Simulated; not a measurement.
## BH2ClO: molecular dynamics (part 1 of 4)

System: BH2ClO.
Method: RKS PBE-D4/def2-mTZVP.

It belongs to a series of runs on one base structure; here: dynamics from the highest image of the converged band. Figures and captions count atoms from 1; the log counts them from 0 in places.

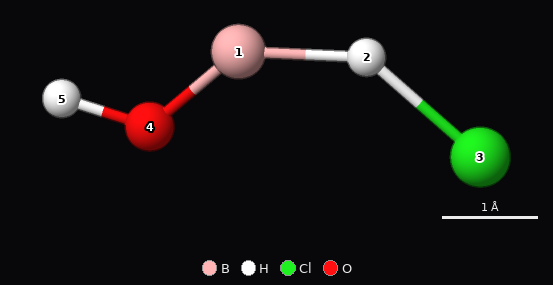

The starting structure (ball-and-stick view, seen at a tilt; atoms are numbered from 1 in the order of the input).

### Input
```yaml
crystal:
  periodic: [false, false, false]
  atoms:
    - { symbol: B, position_ang: [-0.456845, -0.122816, 0.448693] }
    - { symbol: H, position_ang: [0.820089, 0.100049, 0.899624] }
    - { symbol: Cl, position_ang: [2.312588, 0.12552, 0.336122] }
    - { symbol: O, position_ang: [-1.046127, -0.421855, -0.668901] }
    - { symbol: H, position_ang: [-2.014805, -0.527599, -0.735038] }
basis:
  gaussian: { orbitals: def2-mTZVP }
hamiltonian:
  xc: pbe
  dispersion: d4
md:
  timestep: 0.5
  n_steps: 200
  ensemble: nve
  temperature: 300.0
  initial_velocities: maxwell_boltzmann
  seed: 10641
```

Run on 1 thread of Intel Xeon (Granite Rapids), 32 GiB of memory available, shared host.

Launched with:
```bash
dft run input.yaml --threads 1 --pin off --max-ram 2048MiB --backend cpu --events-out ev --progress --plain --runs-dir out
```

### What the program printed
```
Engine: dft, x86_64-unknown-linux-gnu
Functional definition: PBE
  parameter kappa = 0.804
  parameter beta = 0.06672455060314922
  exchange = pbe_x(kappa = kappa, mu = beta*pi^2/3)
  correlation = pbe_c(beta = beta)
643 factors; their error is unknown
mean field evaluation 1: about -15265.1680 eV, gradient 5.5e1 eV
mean field evaluation 2: about -15239.5581 eV, gradient 1.2e2 eV
mean field evaluation 4: about -15270.2230 eV, gradient 4.9e0 eV
mean field evaluation 8: about -15270.2955 eV, gradient 5.3e-2 eV
mean field evaluation 16: about -15270.2813 eV, gradient 4.4e-5 eV
mean field -15270.28130106 eV, -561.1724872456 hartree, gradient 4.4e-5 eV, S^2 0.000000; 0 other end points of the search recorded, 0 dependent functions left out
the calculation of the forces begins
reference -15270.28133641 eV, -561.1724885445 hartree; 16, 16 occupied and 55, 55 virtual orbitals, 643 factors
md step     0: t =     0.00 fs  T =   300.0 K  F+E_penalty+E_count = -15270.34433025 eV  E_kin = 0.116334 eV  conserved = -15270.22799626 eV  (26 SCF iters)
these checks for a lower state are left out or cut short: starts, cluster_reference, orbital_swaps, neighbouring_geometries, increment
643 factors; their error is unknown
mean field -15270.27899719 eV, -561.1724025799 hartree, gradient 8.8e-6 eV, S^2 0.000000; 0 other end points of the search recorded, 0 dependent functions left out
the calculation of the forces begins
reference -15270.27903254 eV, -561.1724038790 hartree; 16, 16 occupied and 55, 55 virtual orbitals, 643 factors
md step     1: t =     0.50 fs  T =   294.9 K  F+E_penalty+E_count = -15270.34231463 eV  E_kin = 0.114345 eV  conserved = -15270.22796934 eV  (31 SCF iters)
[... from here on the SCF iterations and repeated set-up lines of each step are left out, up to the last step ...]
md step     2: t =     1.00 fs  T =   280.7 K  F+E_penalty+E_count = -15270.33673094 eV  E_kin = 0.108841 eV  conserved = -15270.22788983 eV  (32 SCF iters)
md step     3: t =     1.50 fs  T =   260.5 K  F+E_penalty+E_count = -15270.32882461 eV  E_kin = 0.101034 eV  conserved = -15270.22779075 eV  (32 SCF iters)
md step     4: t =     2.00 fs  T =   238.3 K  F+E_penalty+E_count = -15270.32013275 eV  E_kin = 0.092415 eV  conserved = -15270.22771759 eV  (32 SCF iters)
md step     5: t =     2.50 fs  T =   216.8 K  F+E_penalty+E_count = -15270.31179053 eV  E_kin = 0.084090 eV  conserved = -15270.22770098 eV  (31 SCF iters)
md step     6: t =     3.00 fs  T =   196.8 K  F+E_penalty+E_count = -15270.30406660 eV  E_kin = 0.076330 eV  conserved = -15270.22773685 eV  (31 SCF iters)
md step     7: t =     3.50 fs  T =   177.0 K  F+E_penalty+E_count = -15270.29642255 eV  E_kin = 0.068633 eV  conserved = -15270.22778998 eV  (31 SCF iters)
md step     8: t =     4.00 fs  T =   155.3 K  F+E_penalty+E_count = -15270.28804384 eV  E_kin = 0.060226 eV  conserved = -15270.22781817 eV  (31 SCF iters)
md step     9: t =     4.50 fs  T =   130.7 K  F+E_penalty+E_count = -15270.27848544 eV  E_kin = 0.050688 eV  conserved = -15270.22779717 eV  (31 SCF iters)
md step    10: t =     5.00 fs  T =   104.0 K  F+E_penalty+E_count = -15270.26805510 eV  E_kin = 0.040325 eV  conserved = -15270.22773025 eV  (31 SCF iters)
md step    11: t =     5.50 fs  T =    77.7 K  F+E_penalty+E_count = -15270.25777811 eV  E_kin = 0.030137 eV  conserved = -15270.22764128 eV  (31 SCF iters)
md step    12: t =     6.00 fs  T =    55.4 K  F+E_penalty+E_count = -15270.24903528 eV  E_kin = 0.021474 eV  conserved = -15270.22756097 eV  (33 SCF iters)
md step    13: t =     6.50 fs  T =    40.1 K  F+E_penalty+E_count = -15270.24308261 eV  E_kin = 0.015568 eV  conserved = -15270.22751479 eV  (31 SCF iters)
md step    14: t =     7.00 fs  T =    33.9 K  F+E_penalty+E_count = -15270.24064641 eV  E_kin = 0.013131 eV  conserved = -15270.22751561 eV  (23 SCF iters)
md step    15: t =     7.50 fs  T =    36.5 K  F+E_penalty+E_count = -15270.24171592 eV  E_kin = 0.014155 eV  conserved = -15270.22756103 eV  (32 SCF iters)
md step    16: t =     8.00 fs  T =    46.3 K  F+E_penalty+E_count = -15270.24558226 eV  E_kin = 0.017948 eV  conserved = -15270.22763385 eV  (27 SCF iters)
md step    17: t =     8.50 fs  T =    60.4 K  F+E_penalty+E_count = -15270.25111421 eV  E_kin = 0.023408 eV  conserved = -15270.22770627 eV  (32 SCF iters)
md step    18: t =     9.00 fs  T =    75.9 K  F+E_penalty+E_count = -15270.25719793 eV  E_kin = 0.029449 eV  conserved = -15270.22774889 eV  (32 SCF iters)
md step    19: t =     9.50 fs  T =    91.4 K  F+E_penalty+E_count = -15270.26319224 eV  E_kin = 0.035448 eV  conserved = -15270.22774421 eV  (32 SCF iters)
md step    20: t =    10.00 fs  T =   107.0 K  F+E_penalty+E_count = -15270.26918896 eV  E_kin = 0.041490 eV  conserved = -15270.22769889 eV  (32 SCF iters)
md step    21: t =    10.50 fs  T =   124.4 K  F+E_penalty+E_count = -15270.27589463 eV  E_kin = 0.048249 eV  conserved = -15270.22764585 eV  (32 SCF iters)
md step    22: t =    11.00 fs  T =   145.7 K  F+E_penalty+E_count = -15270.28411868 eV  E_kin = 0.056490 eV  conserved = -15270.22762831 eV  (32 SCF iters)
md step    23: t =    11.50 fs  T =   171.3 K  F+E_penalty+E_count = -15270.29411656 eV  E_kin = 0.066444 eV  conserved = -15270.22767290 eV  (31 SCF iters)
md step    24: t =    12.00 fs  T =   199.7 K  F+E_penalty+E_count = -15270.30519150 eV  E_kin = 0.077420 eV  conserved = -15270.22777108 eV  (31 SCF iters)
md step    25: t =    12.50 fs  T =   226.8 K  F+E_penalty+E_count = -15270.31582830 eV  E_kin = 0.087944 eV  conserved = -15270.22788439 eV  (31 SCF iters)
md step    26: t =    13.00 fs  T =   248.4 K  F+E_penalty+E_count = -15270.32428017 eV  E_kin = 0.096311 eV  conserved = -15270.22796912 eV  (31 SCF iters)
md step    27: t =    13.50 fs  T =   261.1 K  F+E_penalty+E_count = -15270.32924358 eV  E_kin = 0.101244 eV  conserved = -15270.22799987 eV  (31 SCF iters)
md step    28: t =    14.00 fs  T =   263.8 K  F+E_penalty+E_count = -15270.33025811 eV  E_kin = 0.102280 eV  conserved = -15270.22797831 eV  (31 SCF iters)
md step    29: t =    14.50 fs  T =   257.3 K  F+E_penalty+E_count = -15270.32769323 eV  E_kin = 0.099768 eV  conserved = -15270.22792563 eV  (31 SCF iters)
md step    30: t =    15.00 fs  T =   243.8 K  F+E_penalty+E_count = -15270.32242497 eV  E_kin = 0.094556 eV  conserved = -15270.22786875 eV  (31 SCF iters)
md step    31: t =    15.50 fs  T =   225.9 K  F+E_penalty+E_count = -15270.31541154 eV  E_kin = 0.087583 eV  conserved = -15270.22782884 eV  (31 SCF iters)
md step    32: t =    16.00 fs  T =   205.1 K  F+E_penalty+E_count = -15270.30735266 eV  E_kin = 0.079538 eV  conserved = -15270.22781464 eV  (31 SCF iters)
md step    33: t =    16.50 fs  T =   182.4 K  F+E_penalty+E_count = -15270.29854186 eV  E_kin = 0.070721 eV  conserved = -15270.22782116 eV  (31 SCF iters)
md step    34: t =    17.00 fs  T =   157.6 K  F+E_penalty+E_count = -15270.28894189 eV  E_kin = 0.061110 eV  conserved = -15270.22783143 eV  (28 SCF iters)
md step    35: t =    17.50 fs  T =   130.6 K  F+E_penalty+E_count = -15270.27845402 eV  E_kin = 0.050632 eV  conserved = -15270.22782186 eV  (31 SCF iters)
md step    36: t =    18.00 fs  T =   101.9 K  F+E_penalty+E_count = -15270.26728812 eV  E_kin = 0.039516 eV  conserved = -15270.22777235 eV  (31 SCF iters)
md step    37: t =    18.50 fs  T =    73.7 K  F+E_penalty+E_count = -15270.25627195 eV  E_kin = 0.028593 eV  conserved = -15270.22767879 eV  (32 SCF iters)
md step    38: t =    19.00 fs  T =    49.9 K  F+E_penalty+E_count = -15270.24690143 eV  E_kin = 0.019338 eV  conserved = -15270.22756308 eV  (32 SCF iters)
md step    39: t =    19.50 fs  T =    34.9 K  F+E_penalty+E_count = -15270.24099174 eV  E_kin = 0.013522 eV  conserved = -15270.22746940 eV  (32 SCF iters)
md step    40: t =    20.00 fs  T =    32.4 K  F+E_penalty+E_count = -15270.23999558 eV  E_kin = 0.012552 eV  conserved = -15270.22744319 eV  (31 SCF iters)
md step    41: t =    20.50 fs  T =    43.3 K  F+E_penalty+E_count = -15270.24431239 eV  E_kin = 0.016809 eV  conserved = -15270.22750290 eV  (32 SCF iters)
md step    42: t =    21.00 fs  T =    65.5 K  F+E_penalty+E_count = -15270.25300999 eV  E_kin = 0.025384 eV  conserved = -15270.22762588 eV  (31 SCF iters)
md step    43: t =    21.50 fs  T =    93.9 K  F+E_penalty+E_count = -15270.26416550 eV  E_kin = 0.036404 eV  conserved = -15270.22776122 eV  (31 SCF iters)
md step    44: t =    22.00 fs  T =   123.2 K  F+E_penalty+E_count = -15270.27563727 eV  E_kin = 0.047778 eV  conserved = -15270.22785939 eV  (31 SCF iters)
md step    45: t =    22.50 fs  T =   149.4 K  F+E_penalty+E_count = -15270.28582800 eV  E_kin = 0.057932 eV  conserved = -15270.22789625 eV  (31 SCF iters)
md step    46: t =    23.00 fs  T =   170.7 K  F+E_penalty+E_count = -15270.29407210 eV  E_kin = 0.066194 eV  conserved = -15270.22787837 eV  (32 SCF iters)
md step    47: t =    23.50 fs  T =   187.5 K  F+E_penalty+E_count = -15270.30055460 eV  E_kin = 0.072722 eV  conserved = -15270.22783210 eV  (31 SCF iters)
md step    48: t =    24.00 fs  T =   201.5 K  F+E_penalty+E_count = -15270.30591278 eV  E_kin = 0.078124 eV  conserved = -15270.22778842 eV  (31 SCF iters)
md step    49: t =    24.50 fs  T =   214.0 K  F+E_penalty+E_count = -15270.31075378 eV  E_kin = 0.082983 eV  conserved = -15270.22777098 eV  (32 SCF iters)
md step    50: t =    25.00 fs  T =   225.6 K  F+E_penalty+E_count = -15270.31528119 eV  E_kin = 0.087492 eV  conserved = -15270.22778964 eV  (31 SCF iters)
md step    51: t =    25.50 fs  T =   235.4 K  F+E_penalty+E_count = -15270.31913863 eV  E_kin = 0.091300 eV  conserved = -15270.22783879 eV  (31 SCF iters)
md step    52: t =    26.00 fs  T =   241.4 K  F+E_penalty+E_count = -15270.32150197 eV  E_kin = 0.093603 eV  conserved = -15270.22789899 eV  (27 SCF iters)
md step    53: t =    26.50 fs  T =   241.0 K  F+E_penalty+E_count = -15270.32139144 eV  E_kin = 0.093449 eV  conserved = -15270.22794281 eV  (31 SCF iters)
md step    54: t =    27.00 fs  T =   232.5 K  F+E_penalty+E_count = -15270.31810875 eV  E_kin = 0.090165 eV  conserved = -15270.22794401 eV  (31 SCF iters)
md step    55: t =    27.50 fs  T =   216.0 K  F+E_penalty+E_count = -15270.31163842 eV  E_kin = 0.083747 eV  conserved = -15270.22789149 eV  (31 SCF iters)
md step    56: t =    28.00 fs  T =   193.4 K  F+E_penalty+E_count = -15270.30280513 eV  E_kin = 0.075006 eV  conserved = -15270.22779932 eV  (32 SCF iters)
md step    57: t =    28.50 fs  T =   168.5 K  F+E_penalty+E_count = -15270.29304063 eV  E_kin = 0.065336 eV  conserved = -15270.22770464 eV  (31 SCF iters)
md step    58: t =    29.00 fs  T =   144.8 K  F+E_penalty+E_count = -15270.28380718 eV  E_kin = 0.056159 eV  conserved = -15270.22764865 eV  (31 SCF iters)
md step    59: t =    29.50 fs  T =   124.6 K  F+E_penalty+E_count = -15270.27596970 eV  E_kin = 0.048319 eV  conserved = -15270.22765106 eV  (32 SCF iters)
md step    60: t =    30.00 fs  T =   107.8 K  F+E_penalty+E_count = -15270.26949686 eV  E_kin = 0.041800 eV  conserved = -15270.22769732 eV  (32 SCF iters)
md step    61: t =    30.50 fs  T =    92.7 K  F+E_penalty+E_count = -15270.26367914 eV  E_kin = 0.035930 eV  conserved = -15270.22774931 eV  (32 SCF iters)
md step    62: t =    31.00 fs  T =    77.2 K  F+E_penalty+E_count = -15270.25770681 eV  E_kin = 0.029937 eV  conserved = -15270.22777013 eV  (32 SCF iters)
md step    63: t =    31.50 fs  T =    60.6 K  F+E_penalty+E_count = -15270.25123868 eV  E_kin = 0.023495 eV  conserved = -15270.22774399 eV  (32 SCF iters)
md step    64: t =    32.00 fs  T =    43.8 K  F+E_penalty+E_count = -15270.24465710 eV  E_kin = 0.016977 eV  conserved = -15270.22768017 eV  (33 SCF iters)
md step    65: t =    32.50 fs  T =    29.2 K  F+E_penalty+E_count = -15270.23893811 eV  E_kin = 0.011334 eV  conserved = -15270.22760368 eV  (32 SCF iters)
md step    66: t =    33.00 fs  T =    19.9 K  F+E_penalty+E_count = -15270.23526721 eV  E_kin = 0.007725 eV  conserved = -15270.22754259 eV  (23 SCF iters)
md step    67: t =    33.50 fs  T =    18.3 K  F+E_penalty+E_count = -15270.23459851 eV  E_kin = 0.007081 eV  conserved = -15270.22751781 eV  (23 SCF iters)
md step    68: t =    34.00 fs  T =    25.2 K  F+E_penalty+E_count = -15270.23732034 eV  E_kin = 0.009783 eV  conserved = -15270.22753770 eV  (23 SCF iters)
md step    69: t =    34.50 fs  T =    40.0 K  F+E_penalty+E_count = -15270.24312032 eV  E_kin = 0.015524 eV  conserved = -15270.22759636 eV  (33 SCF iters)
md step    70: t =    35.00 fs  T =    60.4 K  F+E_penalty+E_count = -15270.25108064 eV  E_kin = 0.023406 eV  conserved = -15270.22767478 eV  (27 SCF iters)
md step    71: t =    35.50 fs  T =    83.1 K  F+E_penalty+E_count = -15270.25998204 eV  E_kin = 0.032236 eV  conserved = -15270.22774560 eV  (31 SCF iters)
md step    72: t =    36.00 fs  T =   105.6 K  F+E_penalty+E_count = -15270.26873547 eV  E_kin = 0.040953 eV  conserved = -15270.22778235 eV  (32 SCF iters)
md step    73: t =    36.50 fs  T =   126.4 K  F+E_penalty+E_count = -15270.27679028 eV  E_kin = 0.049018 eV  conserved = -15270.22777209 eV  (32 SCF iters)
md step    74: t =    37.00 fs  T =   145.9 K  F+E_penalty+E_count = -15270.28432192 eV  E_kin = 0.056596 eV  conserved = -15270.22772600 eV  (32 SCF iters)
md step    75: t =    37.50 fs  T =   166.0 K  F+E_penalty+E_count = -15270.29204684 eV  E_kin = 0.064368 eV  conserved = -15270.22767836 eV  (32 SCF iters)
md step    76: t =    38.00 fs  T =   188.3 K  F+E_penalty+E_count = -15270.30069235 eV  E_kin = 0.073023 eV  conserved = -15270.22766930 eV  (31 SCF iters)
md step    77: t =    38.50 fs  T =   213.2 K  F+E_penalty+E_count = -15270.31038922 eV  E_kin = 0.082670 eV  conserved = -15270.22771928 eV  (31 SCF iters)
md step    78: t =    39.00 fs  T =   238.7 K  F+E_penalty+E_count = -15270.32036574 eV  E_kin = 0.092551 eV  conserved = -15270.22781461 eV  (31 SCF iters)
md step    79: t =    39.50 fs  T =   261.1 K  F+E_penalty+E_count = -15270.32915751 eV  E_kin = 0.101242 eV  conserved = -15270.22791579 eV  (31 SCF iters)
md step    80: t =    40.00 fs  T =   276.5 K  F+E_penalty+E_count = -15270.33520854 eV  E_kin = 0.107227 eV  conserved = -15270.22798174 eV  (31 SCF iters)
md step    81: t =    40.50 fs  T =   282.4 K  F+E_penalty+E_count = -15270.33750252 eV  E_kin = 0.109511 eV  conserved = -15270.22799161 eV  (32 SCF iters)
md step    82: t =    41.00 fs  T =   278.4 K  F+E_penalty+E_count = -15270.33589603 eV  E_kin = 0.107946 eV  conserved = -15270.22795021 eV  (31 SCF iters)
md step    83: t =    41.50 fs  T =   266.1 K  F+E_penalty+E_count = -15270.33105476 eV  E_kin = 0.103174 eV  conserved = -15270.22788029 eV  (31 SCF iters)
md step    84: t =    42.00 fs  T =   248.3 K  F+E_penalty+E_count = -15270.32410303 eV  E_kin = 0.096293 eV  conserved = -15270.22780982 eV  (31 SCF iters)
md step    85: t =    42.50 fs  T =   228.0 K  F+E_penalty+E_count = -15270.31618353 eV  E_kin = 0.088423 eV  conserved = -15270.22776091 eV  (31 SCF iters)
md step    86: t =    43.00 fs  T =   207.2 K  F+E_penalty+E_count = -15270.30810017 eV  E_kin = 0.080356 eV  conserved = -15270.22774421 eV  (31 SCF iters)
md step    87: t =    43.50 fs  T =   186.7 K  F+E_penalty+E_count = -15270.30014685 eV  E_kin = 0.072391 eV  conserved = -15270.22775625 eV  (31 SCF iters)
md step    88: t =    44.00 fs  T =   166.0 K  F+E_penalty+E_count = -15270.29216403 eV  E_kin = 0.064384 eV  conserved = -15270.22778027 eV  (28 SCF iters)
md step    89: t =    44.50 fs  T =   144.5 K  F+E_penalty+E_count = -15270.28380817 eV  E_kin = 0.056017 eV  conserved = -15270.22779081 eV  (32 SCF iters)
md step    90: t =    45.00 fs  T =   121.7 K  F+E_penalty+E_count = -15270.27495288 eV  E_kin = 0.047189 eV  conserved = -15270.22776375 eV  (32 SCF iters)
md step    91: t =    45.50 fs  T =    98.9 K  F+E_penalty+E_count = -15270.26606022 eV  E_kin = 0.038370 eV  conserved = -15270.22768992 eV  (32 SCF iters)
md step    92: t =    46.00 fs  T =    79.2 K  F+E_penalty+E_count = -15270.25830772 eV  E_kin = 0.030721 eV  conserved = -15270.22758674 eV  (32 SCF iters)
md step    93: t =    46.50 fs  T =    66.6 K  F+E_penalty+E_count = -15270.25330681 eV  E_kin = 0.025811 eV  conserved = -15270.22749602 eV  (31 SCF iters)
md step    94: t =    47.00 fs  T =    64.5 K  F+E_penalty+E_count = -15270.25245791 eV  E_kin = 0.024995 eV  conserved = -15270.22746333 eV  (31 SCF iters)
md step    95: t =    47.50 fs  T =    74.1 K  F+E_penalty+E_count = -15270.25625970 eV  E_kin = 0.028750 eV  conserved = -15270.22750926 eV  (31 SCF iters)
md step    96: t =    48.00 fs  T =    93.8 K  F+E_penalty+E_count = -15270.26400019 eV  E_kin = 0.036386 eV  conserved = -15270.22761463 eV  (32 SCF iters)
md step    97: t =    48.50 fs  T =   119.4 K  F+E_penalty+E_count = -15270.27404580 eV  E_kin = 0.046313 eV  conserved = -15270.22773265 eV  (32 SCF iters)
md step    98: t =    49.00 fs  T =   146.3 K  F+E_penalty+E_count = -15270.28454944 eV  E_kin = 0.056732 eV  conserved = -15270.22781789 eV  (32 SCF iters)
md step    99: t =    49.50 fs  T =   171.0 K  F+E_penalty+E_count = -15270.29414966 eV  E_kin = 0.066301 eV  conserved = -15270.22784909 eV  (31 SCF iters)
md step   100: t =    50.00 fs  T =   192.1 K  F+E_penalty+E_count = -15270.30230988 eV  E_kin = 0.074476 eV  conserved = -15270.22783363 eV  (31 SCF iters)
md step   101: t =    50.50 fs  T =   210.0 K  F+E_penalty+E_count = -15270.30921888 eV  E_kin = 0.081422 eV  conserved = -15270.22779685 eV  (31 SCF iters)
md step   102: t =    51.00 fs  T =   226.0 K  F+E_penalty+E_count = -15270.31540458 eV  E_kin = 0.087638 eV  conserved = -15270.22776703 eV  (32 SCF iters)
md step   103: t =    51.50 fs  T =   241.2 K  F+E_penalty+E_count = -15270.32128862 eV  E_kin = 0.093524 eV  conserved = -15270.22776467 eV  (31 SCF iters)
md step   104: t =    52.00 fs  T =   255.5 K  F+E_penalty+E_count = -15270.32686099 eV  E_kin = 0.099064 eV  conserved = -15270.22779655 eV  (31 SCF iters)
md step   105: t =    52.50 fs  T =   267.5 K  F+E_penalty+E_count = -15270.33157314 eV  E_kin = 0.103719 eV  conserved = -15270.22785449 eV  (31 SCF iters)
md step   106: t =    53.00 fs  T =   274.8 K  F+E_penalty+E_count = -15270.33447443 eV  E_kin = 0.106557 eV  conserved = -15270.22791709 eV  (27 SCF iters)
```

The PBE-D4/def2-mTZVP dynamics run behind this (5 atoms in its input) took 2.5 min of wall time on one thread of Intel Xeon 6975P-C (Granite Rapids). The machine was shared, and the program was a development build.
